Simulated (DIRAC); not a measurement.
# BS−: M05/dyall-v2z (DC-SSSS, uncontracted yes)

What is the energy change on altering one bond length of BS− at M05/dyall-v2z (DC-SSSS, uncontracted yes)? 

Program for the calculation: DIRAC 26.1 (patched).

20 further runs of the same task are left out: 2 that didn't finish, 18 set aside as unsound or not needed.

### 1 The structure to begin with

BS− has 2 atoms, charge -1, and is taken as a singlet. The shape was relaxed beforehand at B3LYP/sfX2C.

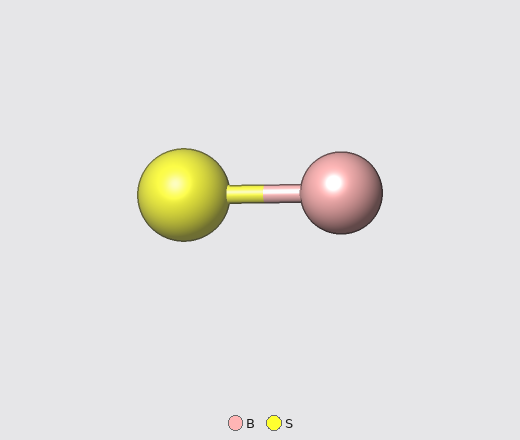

The structure, seen from a chosen angle (boron pink, sulfur yellow).

### 2 The energy at M05/dyall-v2z (DC-SSSS, uncontracted yes)

File mol.xyz:

```xyz
2
geometry
B       0.00000000      0.00000000      0.00000000
S       0.00000000      0.00000000      1.70027706
```

File run.inp:

```
! energy
**DIRAC
.TITLE
 BS M05
.WAVE FUNCTION
.PROPERTIES
**HAMILTONIAN
.DOSSSS
.DFTAUTO
M05
**INTEGRALS
.NUCMOD
 1
*READIN
.UNCONTRACT
**WAVE FUNCTION
.SCF
**PROPERTIES
.DIPOLE
**MOLECULE
*BASIS
.DEFAULT
dyall.v2z
*CHARGE
.CHARGE
 -1
**END OF INPUT
```

Run with:

```sh
$ pam --inp=run.inp --mol=mol.xyz --noarch --mw=122 --aw=276
```

What it wrote (excerpt; [...] marks lines left out):

```text
[...]
   for large components
[...]
 Ordinary (field-free non-relativistic) Hamiltonian integrals not calculated.
[...]
Full group is:  C(oo,v)
Represented as: C2v
[...]
* Using the automatic differentiation xc functional:
[...]
   Total charge of atoms =  21
[...]
 * Number of fermion irreps: 1
[...]
It.    1    -223.1529603315      0.00D+00  0.00D+00  0.00D+00               0.04536000s   Atom. scrpot
[...]
It.   15    -424.1893533606      4.04D-12 -2.96D-06  7.78D-08   DIIS   9    1.44400000s   LL SL SS
[...]
* Convergence after   15 iterations.
[...]
                                   TOTAL ENERGY
                                   ------------
   Charge of molecule : -1
   Electronic energy                        :    -449.08775247416509
   Other contributions to the total energy
   Nuclear repulsion energy                 :      24.89839911356565
[...]
   Total energy                             :    -424.18935336059945
[...]
  * Closed shell, f = 1.0000
   -88.96186455583  ( 2)       -7.81228803562  ( 2)       -6.58587554489  ( 2)       -5.70935979363  ( 2)       -5.66353485810  ( 2)
    -0.48555416898  ( 2)       -0.17366956527  ( 2)       -0.06453794632  ( 2)        0.01042675057  ( 2)
  * Virtual eigenvalues, f = 0.0000
     0.20155799262  ( 2)        0.28882522204  ( 2)        0.33531099625  ( 2)        0.42705281005  ( 2)        0.50818166208  ( 2)
[...]
  * Closed shell, f = 1.0000
    -5.66248995347  ( 2)       -0.06291622854  ( 2)
  * Virtual eigenvalues, f = 0.0000
     0.20199640968  ( 2)        0.33530085236  ( 2)        0.73460501641  ( 2)        0.80769402467  ( 2)        0.82434533875  ( 2)
     1.03217702217  ( 2)        1.04956264750  ( 2)        1.33284434058  ( 2)        3.24958044992  ( 2)        4.12395888938  ( 2)
[...]
* HOMO - LUMO gap:
    E(LUMO) :     0.20155799 au (symmetry E1 )
  - E(HOMO) :     0.01042675 au (symmetry E1 )
  ------------------------------------------
    gap     :     0.19113124 au
[...]
* Dipole moment:
          Electronic               Nuclear                  Total
          contribution             contribution             contribution
----------------------------------------------------------------------------
x         0.00000000 Debye         0.00000000 Debye         0.00000000 Debye
y         0.00000000 Debye         0.00000000 Debye         0.00000000 Debye
z         0.58750189 Debye         3.09493899 Debye         3.68244088 Debye
----------------------------------------------------------------------------
[...]
```

It took 24 s on 1 thread of Intel Xeon 6975P-C (Granite Rapids), shared host; peak memory 0.069 GiB.

### 3 The distorted shape

File mol.xyz:

```xyz
2
geometry
B        -0.002768       -0.011997        0.036278
S         0.022509       -0.006603        1.663430
```

run.inp: that of step 2 with these lines changed.

```diff
@@ -1,5 +1,4 @@
-! energy
 **DIRAC
 .TITLE
- BS M05
+ BS, DC-SSSS
 .WAVE FUNCTION
@@ -26,2 +25,4 @@
  -1
-**END OF INPUT
+*SYMMETRY
+.NOSYM
+*END OF INPUT
```

Run with:

```sh
$ pam --inp=run.inp --mol=mol.xyz --noarch --mw=122 --aw=276
```

What it wrote (excerpt; [...] marks lines left out):

```text
[...]
   for large components
[...]
 Ordinary (field-free non-relativistic) Hamiltonian integrals not calculated.
[...]
* Using the automatic differentiation xc functional:
[...]
   Total charge of atoms =  21
[...]
 * Number of fermion irreps: 1
[...]
It.    1    -222.4504665250      0.00D+00  0.00D+00  0.00D+00               0.08730300s   Atom. scrpot
[...]
It.   16    -424.1851826911     -5.99D-11 -1.56D-06  2.26D-08   DIIS   9    5.42300000s   LL SL SS
[...]
* Convergence after   16 iterations.
[...]
                                   TOTAL ENERGY
                                   ------------
   Charge of molecule : -1
   Electronic energy                        :    -450.19924725639527
   Other contributions to the total energy
   Nuclear repulsion energy                 :      26.01406456525459
[...]
   Total energy                             :    -424.18518269114065
[...]
  * Closed shell, f = 1.0000
   -88.95960553554  ( 2)       -7.81266128559  ( 2)       -6.57085181371  ( 2)       -5.70950531558  ( 2)       -5.66373564349  ( 2)
    -5.66261344980  ( 2)       -0.49757895180  ( 2)       -0.17505588791  ( 2)       -0.07202111287  ( 2)       -0.07040692956  ( 2)
     0.01736890264  ( 2)
  * Virtual eigenvalues, f = 0.0000
[...]
* HOMO - LUMO gap:
    E(LUMO) :     0.21055810 au (symmetry E1 )
  - E(HOMO) :     0.01736890 au (symmetry E1 )
  ------------------------------------------
    gap     :     0.19318919 au
[...]
* Dipole moment:
          Electronic               Nuclear                  Total
          contribution             contribution             contribution
----------------------------------------------------------------------------
x        -1.67875912 Debye         1.66336900 Debye        -0.01539012 Debye
y         0.84707181 Debye        -0.79556921 Debye         0.05150261 Debye
z      -130.72868022 Debye       128.70797034 Debye        -2.02070987 Debye
----------------------------------------------------------------------------
[...]
```

Wall time 2 min (1 thread of Intel Xeon 6975P-C (Granite Rapids), shared host); peak memory 0.08 GiB.

### 4 Outcome

At M05/dyall-v2z (DC-SSSS, uncontracted yes):

| quantity | value |
| --- | --- |
| first shape: total energy | -424.18935 Eh |
| first shape: HOMO energy | 0.28 eV |
| first shape: LUMO energy | 5.48 eV |
| first shape: HOMO–LUMO gap (to an unbound level, set by the basis) | 5.20 eV |
| distorted shape: total energy | -424.18518 Eh |
| distorted shape: HOMO energy | 0.47 eV |
| distorted shape: LUMO energy | 5.73 eV |
| distorted shape: HOMO–LUMO gap (to an unbound level, set by the basis) | 5.26 eV |
| energy change with the B1–S2 bond shortened from 1.700 to 1.627 Å | 0.113 eV |

**Reading.** With the B1–S2 bond shortened from 1.700 to 1.627 Å the energy rises by 0.11 eV (2.6 kcal/mol). The first shape isn't relaxed at this level, so the change isn't measured from a minimum. The HOMO (first shape) lies at positive energy, 0.28 eV; only total energies tell whether the electron is bound. The HOMO (distorted shape) lies at positive energy, 0.47 eV; only total energies tell whether the electron is bound.
